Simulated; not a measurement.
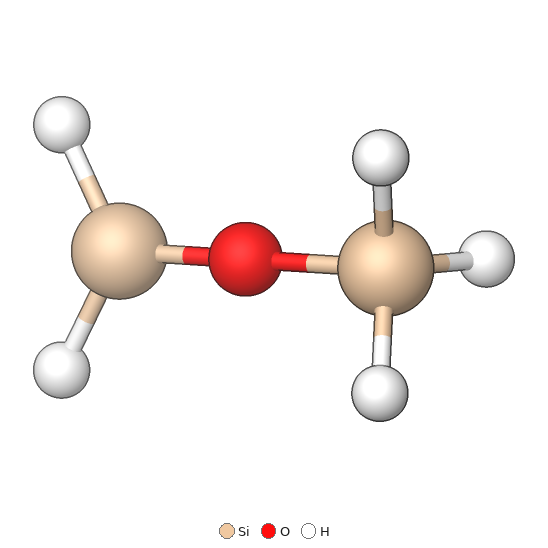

Ball-and-stick drawing of a structure.

The species has charge +1 and is a spin singlet. Computed geometry: PBE0-D4/def2-TZVP optimisation. No frequency run is at hand to confirm it as a minimum.

Description:

It has 8 atoms: 5 hydrogen, 1 oxygen and 2 silicon (H₅OSi₂⁺). Its SMILES string is `[SiH2+]O[SiH3]`. It has no ring. Among its groups: Si–H bond, Si–O bond. The point group is Cs. Coordination: 1 Si trigonal planar; 1 O linear; 1 Si tetrahedral.

Run time: the PBE0-D4/def2-TZVP relaxation behind this (8 atoms in its input) took 21 s of wall time on 2 threads of Arm Neoverse V1. The host was shared, and the program was a development build.
